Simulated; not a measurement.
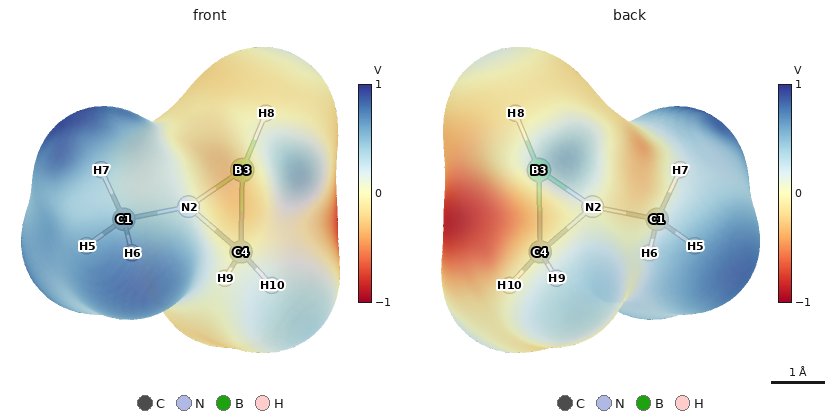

Figure 1: C2H6BN (SMILES CN1BC1). The electrostatic potential painted on the density surface at 0.002 e/bohr³, seen from the front and from behind; the colour scale runs from red (negative) to blue (positive).

Geometry: PBE0-D4/def2-TZVP.

These are results of an electronic-structure code, RKS PBE0-D4/def2-TZVPP, not measurements.

Input file:

```
crystal:
  periodic: [false, false, false]
  atoms:
    - {symbol: C, position_ang: [-0.449893, 1.246109, 0.410721]}
    - {symbol: N, position_ang: [-0.126916, 0.003990, -0.199673]}
    - {symbol: B, position_ang: [-0.151025, -0.981570, -1.107097]}
    - {symbol: C, position_ang: [0.755221, -1.108469, 0.159762]}
    - {symbol: H, position_ang: [-0.886180, 1.090194, 1.403068]}
    - {symbol: H, position_ang: [0.445646, 1.864815, 0.531475]}
    - {symbol: H, position_ang: [-1.168942, 1.787283, -0.207028]}
    - {symbol: H, position_ang: [-0.618794, -1.339329, -2.134242]}
    - {symbol: H, position_ang: [0.456128, -1.705397, 1.023512]}
    - {symbol: H, position_ang: [1.827855, -0.908825, 0.122502]}
basis:
  gaussian: {orbitals: def2-TZVPP}
hamiltonian: {xc: pbe0, dispersion: d4}
output: {orbitals: {seedname: orbitals}}
```

Run with:

```sh
dft run in.yaml --threads 2 --pin off --events-out ev --progress --plain --max-ram 4352MiB
```

### Which sites attract a positive test charge, and which a negative one?

A positive charge is drawn to the negative regions and a negative charge to the positive ones. The most negative region (about −0.9 V) lies over C4, the most positive (about +0.9 V) over H5 and H7.

Run time: the PBE0-D4/def2-TZVPP single point behind this (10 atoms in its input) took 2.2 s (wall time) on 2 threads of Arm Neoverse V2. The host was shared with other jobs. The program was a development build.
